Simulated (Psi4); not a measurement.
# HF/6-31G(d) (spherical functions) run of C5H10O (tetrahydropyran)

Aim: the vertical singlet–triplet gap of C5H10O (tetrahydropyran) at HF/6-31G* (spherical functions), from 2 runs. 

The calculation is run with Psi4 1.11.

## Step 1: Starting point

The species is C5H10O (16 atoms), meant as a singlet with charge 0. As SMILES, `C1CCOCC1`. The coordinates come from a PBE0-D4/def2-TZVP relaxation. This is one conformer, not always the lowest.

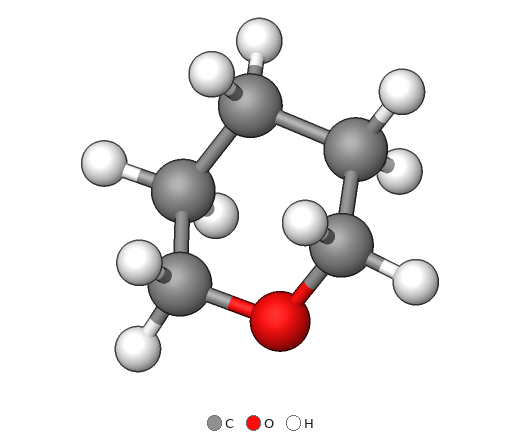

Viewed from a chosen angle; carbon grey, oxygen red, hydrogen white.

## Step 2: Energy and forces at HF/6-31G(d) (spherical functions)

calc.py reads:

```python
import psi4

psi4.set_memory(2200000000)
psi4.set_num_threads(1)
psi4.core.set_output_file('c5h10o.out', False)

geom = psi4.geometry("""
0 1
C     -0.25679488     1.84730177     1.42844398
C     -2.47121375     0.76063366    -0.05330917
C     -1.96104439    -1.98166130    -0.72006124
O      0.32019519    -2.27173426    -2.06401557
C      2.41616603    -1.42169766    -0.65732234
C      2.20071835     1.35829734     0.01364382
H     -0.16646597     0.93288220     3.28742426
H     -0.52016601     3.86743790     1.77280877
H     -4.22958501     0.89680733     1.02670710
H     -2.73906353     1.83288316    -1.80355461
H     -1.89582994    -3.12658967     1.02092454
H     -3.44672817    -2.75181918    -1.92748285
H      2.59213733    -2.55245308     1.08525082
H      4.08129820    -1.78877696    -1.81957949
H      3.83703220     1.92873007     1.14232055
H      2.23932546     2.46975866    -1.73221745
units au
symmetry c1
no_reorient
no_com
""")

psi4.set_options({
    'puream': True,
    'e_convergence': 1e-09,
    'd_convergence': 1e-08,
    'scf_type': 'pk',
})

energy_value, wavefunction = psi4.gradient('hf/6-31G*', return_wfn=True)
psi4.oeprop(wavefunction, 'DIPOLE', 'MULLIKEN_CHARGES', 'LOWDIN_CHARGES', title='HF')
print('gradient / Eh bohr^-1')
print(energy_value.np.round(6))
print(f'energy = {wavefunction.energy():.10f} Eh')
for k, v in sorted(psi4.core.scalar_variables().items()):
    print(f'{k:45s} {v:18.10f}')
```

Run with:

```sh
python calc.py
```

c5h10o.out:

```text
gradient() will perform analytic gradient computation.

   => Loading Basis Set <=

    Name: 6-31G*
    Role: ORBITAL
    Keyword: BASIS

         ---------------------------------------------------------
                                   SCF
                              RHF Reference
                        1 Threads,   2098 MiB Core
         ---------------------------------------------------------

  ==> Geometry <==

    Molecular point group: c1
    Full point group: C1

    Geometry (in Bohr), charge = 0, multiplicity = 1:

       Center              X                  Y                   Z               Mass
    ------------   -----------------  -----------------  -----------------  -----------------
         C           -0.256794880000     1.847301770000     1.428443980000    12.000000000000
         C           -2.471213750000     0.760633660000    -0.053309170000    12.000000000000
         C           -1.961044390000    -1.981661300000    -0.720061240000    12.000000000000
         O            0.320195190000    -2.271734260000    -2.064015570000    15.994914619570
         C            2.416166030000    -1.421697660000    -0.657322340000    12.000000000000
         C            2.200718350000     1.358297340000     0.013643820000    12.000000000000
         H           -0.166465970000     0.932882200000     3.287424260000     1.007825032230
         H           -0.520166010000     3.867437900000     1.772808770000     1.007825032230
         H           -4.229585010000     0.896807330000     1.026707100000     1.007825032230
         H           -2.739063530000     1.832883160000    -1.803554610000     1.007825032230
         H           -1.895829940000    -3.126589670000     1.020924540000     1.007825032230
         H           -3.446728170000    -2.751819180000    -1.927482850000     1.007825032230
         H            2.592137330000    -2.552453080000     1.085250820000     1.007825032230
         H            4.081298200000    -1.788776960000    -1.819579490000     1.007825032230
         H            3.837032200000     1.928730070000     1.142320550000     1.007825032230
         H            2.239325460000     2.469758660000    -1.732217450000     1.007825032230

  Running in c1 symmetry.

  Rotational constants: A =      0.15719  B =      0.14436  C =      0.08542 [cm^-1]
  Rotational constants: A =   4712.34611  B =   4327.91237  C =   2560.76134 [MHz]
  Nuclear repulsion =  261.391276188808831

  Charge       = 0
  Multiplicity = 1
  Electrons    = 48
  Nalpha       = 24
  Nbeta        = 24

  ==> Algorithm <==

  SCF Algorithm Type is PK.
  DIIS enabled.
  MOM disabled.
  Fractional occupation disabled.
  Guess Type is SAD.
  Energy threshold   = 1.00e-09
  Density threshold  = 1.00e-08
  Integral threshold = 1.00e-12

  ==> Primary Basis <==

  Basis Set: 6-31G*
    Blend: 6-31G*
    Number of shells: 56
    Number of basis functions: 104
    Number of Cartesian functions: 110
    Spherical Harmonics?: true
    Max angular momentum: 2

  ==> Integral Setup <==

  Using in-core PK algorithm.
   Calculation information:
      Number of atoms:                  16
      Number of AO shells:              56
      Number of primitives:            130
      Number of atomic orbitals:       110
      Number of basis functions:       104

      Integral cutoff                 1.00e-12
      Number of threads:                 1

  Performing in-core PK
  Using 29817060 doubles for integral storage.
  We computed 1223943 shell quartets total.
  Whereas there are 1274406 unique shell quartets.

  ==> DiskJK: Disk-Based J/K Matrices <==

    J tasked:                  Yes
    K tasked:                  Yes
    wK tasked:                  No
    Memory [MiB]:             1573
    Schwarz Cutoff:          1E-12

  Minimum eigenvalue in the overlap matrix is 4.5576279388E-03.
  Reciprocal condition number of the overlap matrix is 7.7088688807E-04.
    Using symmetric orthogonalization.

  ==> Pre-Iterations <==

  SCF Guess: Superposition of Atomic Densities via on-the-fly atomic UHF (no occupation information).

   -------------------------
    Irrep   Nso     Nmo
   -------------------------
     A        104     104
   -------------------------
    Total     104     104
   -------------------------

  ==> Iterations <==

                        Total Energy        Delta E     RMS |[F,P]|

   @RHF iter SAD:  -269.42824811260994   -2.69428e+02   0.00000e+00
   @RHF iter   1:  -269.89026248140783   -4.62014e-01   4.18844e-03 DIIS/ADIIS
   @RHF iter   2:  -269.99631190409906   -1.06049e-01   1.88462e-03 DIIS/ADIIS
   @RHF iter   3:  -270.01375288008683   -1.74410e-02   4.79008e-04 DIIS/ADIIS
   @RHF iter   4:  -270.01548429405750   -1.73141e-03   1.00271e-04 DIIS/ADIIS
   @RHF iter   5:  -270.01554830623718   -6.40122e-05   3.41172e-05 DIIS
   @RHF iter   6:  -270.01555531908713   -7.01285e-06   6.08310e-06 DIIS
   @RHF iter   7:  -270.01555567423691   -3.55150e-07   1.23752e-06 DIIS
   @RHF iter   8:  -270.01555568882139   -1.45845e-08   4.37897e-07 DIIS
   @RHF iter   9:  -270.01555569089169   -2.07029e-09   9.29212e-08 DIIS
   @RHF iter  10:  -270.01555569102072   -1.29035e-10   1.84810e-08 DIIS
   @RHF iter  11:  -270.01555569102572   -5.00222e-12   3.62743e-09 DIIS
  Energy and wave function converged.

  ==> Post-Iterations <==

    Orbital Energies [Eh]
    ---------------------

    Doubly Occupied:

       1A    -20.549303     2A    -11.265429     3A    -11.265408
       4A    -11.219305     5A    -11.215689     6A    -11.215622
       7A     -1.373469     8A     -1.080131     9A     -1.026821
      10A     -0.877193    11A     -0.859032    12A     -0.769388
      13A     -0.677475    14A     -0.636967    15A     -0.625983
      16A     -0.611046    17A     -0.572613    18A     -0.542331
      19A     -0.538250    20A     -0.495027    21A     -0.479678
      22A     -0.457037    23A     -0.442861    24A     -0.399048

    Virtual:

      25A      0.230086    26A      0.258156    27A      0.278237
      28A      0.287922    29A      0.309143    30A      0.315628
      31A      0.324044    32A      0.329090    33A      0.337716
      34A      0.344990    35A      0.359113    36A      0.413641
      37A      0.417326    38A      0.448689    39A      0.455739
      40A      0.472572    41A      0.722267    42A      0.726151
      43A      0.753324    44A      0.766926    45A      0.787759
      46A      0.800226    47A      0.828397    48A      0.906734
      49A      0.921344    50A      0.938928    51A      0.962945
      52A      1.006687    53A      1.056929    54A      1.107899
      55A      1.117603    56A      1.120552    57A      1.145036
      58A      1.146088    59A      1.157700    60A      1.165547
      61A      1.196999    62A      1.218575    63A      1.230147
      64A      1.242819    65A      1.242975    66A      1.276252
      67A      1.363258    68A      1.477206    69A      1.579799
      70A      1.594513    71A      1.656447    72A      1.681063
      73A      1.689763    74A      1.813626    75A      1.884592
      76A      1.908666    77A      2.013776    78A      2.025004
      79A      2.068775    80A      2.114174    81A      2.236061
      82A      2.250225    83A      2.253302    84A      2.295160
      85A      2.333833    86A      2.350079    87A      2.374117
      88A      2.472851    89A      2.488932    90A      2.501923
      91A      2.577145    92A      2.636887    93A      2.711540
      94A      2.719633    95A      2.760339    96A      2.770277
      97A      2.783860    98A      2.866035    99A      2.993735
     100A      3.057305   101A      3.058725   102A      3.120897
     103A      3.150867   104A      3.322513

    Final Occupation by Irrep:
              A
    DOCC [    24 ]
    NA   [    24 ]
    NB   [    24 ]

  @RHF Final Energy:  -270.01555569102572

   => Energetics <=

    Nuclear Repulsion Energy =            261.3912761888088312
    One-Electron Energy =                -884.4234567262664086
    Two-Electron Energy =                 353.0166248464319096
    Total Energy =                       -270.0155556910257246

Computation Completed

Properties will be evaluated at   0.000000,   0.000000,   0.000000 [a0]

Properties computed using the SCF density matrix

 Multipole Moments:

 ------------------------------------------------------------------------------------
     Multipole            Electronic (a.u.)      Nuclear  (a.u.)        Total (a.u.)
 ------------------------------------------------------------------------------------

 L = 1.  Multiply by 2.5417464519 to convert [e a0] to [Debye]
 Dipole X            :         -1.9327097            1.8805042           -0.0522055
 Dipole Y            :         13.4359646          -13.0877708            0.3481938
 Dipole Z            :         14.9261760          -14.3911526            0.5350234
 Magnitude           :                                                    0.6404798

 ------------------------------------------------------------------------------------

	total time  =          7 seconds =       0.12 minutes

         ------------------------------------------------------------
                                   SCF GRAD
         ------------------------------------------------------------

  ==> Geometry <==

    Molecular point group: c1
    Full point group: C1

    Geometry (in Bohr), charge = 0, multiplicity = 1:

       Center              X                  Y                   Z               Mass
    ------------   -----------------  -----------------  -----------------  -----------------
         C           -0.256794880000     1.847301770000     1.428443980000    12.000000000000
         C           -2.471213750000     0.760633660000    -0.053309170000    12.000000000000
         C           -1.961044390000    -1.981661300000    -0.720061240000    12.000000000000
         O            0.320195190000    -2.271734260000    -2.064015570000    15.994914619570
         C            2.416166030000    -1.421697660000    -0.657322340000    12.000000000000
         C            2.200718350000     1.358297340000     0.013643820000    12.000000000000
         H           -0.166465970000     0.932882200000     3.287424260000     1.007825032230
         H           -0.520166010000     3.867437900000     1.772808770000     1.007825032230
         H           -4.229585010000     0.896807330000     1.026707100000     1.007825032230
         H           -2.739063530000     1.832883160000    -1.803554610000     1.007825032230
         H           -1.895829940000    -3.126589670000     1.020924540000     1.007825032230
         H           -3.446728170000    -2.751819180000    -1.927482850000     1.007825032230
         H            2.592137330000    -2.552453080000     1.085250820000     1.007825032230
         H            4.081298200000    -1.788776960000    -1.819579490000     1.007825032230
         H            3.837032200000     1.928730070000     1.142320550000     1.007825032230
         H            2.239325460000     2.469758660000    -1.732217450000     1.007825032230

  Nuclear repulsion =  261.391276188808831

  ==> Basis Set <==

  Basis Set: 6-31G*
    Blend: 6-31G*
    Number of shells: 56
    Number of basis functions: 104
    Number of Cartesian functions: 110
    Spherical Harmonics?: true
    Max angular momentum: 2

  ==> DirectJKGrad: Integral-Direct SCF Gradients <==

    Gradient:                    1
    J tasked:                  Yes
    K tasked:                  Yes
    wK tasked:                  No
    Integrals threads:           1
    Schwarz Cutoff:          1E-12

  -Total Gradient:
     Atom            X                  Y                   Z
    ------   -----------------  -----------------  -----------------
       1        0.000867800007    -0.005668536469    -0.010061289285
       2        0.008061516045    -0.004593815654     0.004252158251
       3        0.002291328641     0.012798146545     0.002594806560
       4        0.000917485175    -0.005979232260    -0.010782712185
       5       -0.005508566237     0.011800435819     0.002484762696
       6       -0.006758090391    -0.006492704121     0.004039785990
       7        0.000294183166    -0.002824173102     0.004631261703
       8       -0.000658004527     0.005046633840     0.000835379592
       9       -0.004393138336     0.000279585645     0.002692220226
      10       -0.000596495952     0.002665941907    -0.004825170843
      11        0.000200800102    -0.003759787856     0.007267341528
      12       -0.004963823638    -0.002509562215    -0.004272929310
      13        0.000546816523    -0.003715213098     0.007271787521
      14        0.005553628045    -0.001162964858    -0.004121343637
      15        0.004102272929     0.001365372241     0.002813515899
      16        0.000042288447     0.002749873636    -0.004819574706

	total time  =         11 seconds =       0.18 minutes

Properties will be evaluated at   0.000000,   0.000000,   0.000000 [a0]

Properties computed using the HF density matrix

 Multipole Moments:

 ------------------------------------------------------------------------------------
     Multipole            Electronic (a.u.)      Nuclear  (a.u.)        Total (a.u.)
 ------------------------------------------------------------------------------------

 L = 1.  Multiply by 2.5417464519 to convert [e a0] to [Debye]
 Dipole X            :         -1.9327097            1.8805042           -0.0522055
 Dipole Y            :         13.4359646          -13.0877708            0.3481938
 Dipole Z            :         14.9261760          -14.3911526            0.5350234
 Magnitude           :                                                    0.6404798

 ------------------------------------------------------------------------------------
  Mulliken Charges: (a.u.)
   Center  Symbol    Alpha    Beta     Spin     Total
       1     C     3.16726  3.16726  0.00000 -0.33453
       2     C     3.16964  3.16964  0.00000 -0.33929
       3     C     2.99013  2.99013  0.00000  0.01973
       4     O     4.32785  4.32785  0.00000 -0.65570
       5     C     2.99013  2.99013  0.00000  0.01973
       6     C     3.16964  3.16964  0.00000 -0.33929
       7     H     0.42147  0.42147  0.00000  0.15707
       8     H     0.41382  0.41382  0.00000  0.17236
       9     H     0.41741  0.41741  0.00000  0.16517
      10     H     0.41440  0.41440  0.00000  0.17121
      11     H     0.43103  0.43103  0.00000  0.13794
      12     H     0.41218  0.41218  0.00000  0.17564
      13     H     0.43103  0.43103  0.00000  0.13794
      14     H     0.41218  0.41218  0.00000  0.17564
      15     H     0.41741  0.41741  0.00000  0.16517
      16     H     0.41440  0.41440  0.00000  0.17121

   Total alpha = 24.00000, Total beta = 24.00000, Total charge =  0.00000

  Lowdin Charges: (a.u.)
   Center  Symbol    Alpha    Beta     Spin     Total
       1     C     3.11652  3.11652  0.00000 -0.23305
       2     C     3.12329  3.12329  0.00000 -0.24659
       3     C     3.03372  3.03372  0.00000 -0.06745
       4     O     4.15440  4.15440  0.00000 -0.30879
       5     C     3.03372  3.03372  0.00000 -0.06745
       6     C     3.12329  3.12329  0.00000 -0.24659
       7     H     0.44266  0.44266  0.00000  0.11469
       8     H     0.43907  0.43907  0.00000  0.12187
       9     H     0.43873  0.43873  0.00000  0.12254
      10     H     0.43836  0.43836  0.00000  0.12329
      11     H     0.45083  0.45083  0.00000  0.09834
      12     H     0.43875  0.43875  0.00000  0.12251
      13     H     0.45083  0.45083  0.00000  0.09834
      14     H     0.43875  0.43875  0.00000  0.12251
      15     H     0.43873  0.43873  0.00000  0.12254
      16     H     0.43836  0.43836  0.00000  0.12329

  Total alpha = 24.00000, Total beta = 24.00000, Total charge =  0.00000
```

Standard output:

```text
gradient / Eh bohr^-1
[[ 8.6800e-04 -5.6690e-03 -1.0061e-02]
 [ 8.0620e-03 -4.5940e-03  4.2520e-03]
 [ 2.2910e-03  1.2798e-02  2.5950e-03]
 [ 9.1700e-04 -5.9790e-03 -1.0783e-02]
 [-5.5090e-03  1.1800e-02  2.4850e-03]
 [-6.7580e-03 -6.4930e-03  4.0400e-03]
 [ 2.9400e-04 -2.8240e-03  4.6310e-03]
 [-6.5800e-04  5.0470e-03  8.3500e-04]
 [-4.3930e-03  2.8000e-04  2.6920e-03]
 [-5.9600e-04  2.6660e-03 -4.8250e-03]
 [ 2.0100e-04 -3.7600e-03  7.2670e-03]
 [-4.9640e-03 -2.5100e-03 -4.2730e-03]
 [ 5.4700e-04 -3.7150e-03  7.2720e-03]
 [ 5.5540e-03 -1.1630e-03 -4.1210e-03]
 [ 4.1020e-03  1.3650e-03  2.8140e-03]
 [ 4.2000e-05  2.7500e-03 -4.8200e-03]]
energy = -270.0155556910 Eh
CURRENT ENERGY                                   -270.0155556910
CURRENT REFERENCE ENERGY                         -270.0155556910
DD SOLVATION ENERGY                                 0.0000000000
HF KINETIC ENERGY                                 270.0640679322
HF POTENTIAL ENERGY                              -540.0796236232
HF TOTAL ENERGY                                  -270.0155556910
HF VIRIAL RATIO                                     1.9998203677
NUCLEAR REPULSION ENERGY                          261.3912761888
ONE-ELECTRON ENERGY                              -884.4234567263
PCM POLARIZATION ENERGY                             0.0000000000
PE ENERGY                                           0.0000000000
SCF ITERATION ENERGY                             -270.0155556910
SCF ITERATIONS                                     11.0000000000
SCF TOTAL ENERGY                                 -270.0155556910
TWO-ELECTRON ENERGY                               353.0166248464
```

It took 20 s on 1 thread of Intel Xeon Platinum 8259CL at 2.50GHz (Skylake/Cascade Lake), shared host; peak memory 0.41 GiB.

(Part 1 of 2 ends here.)
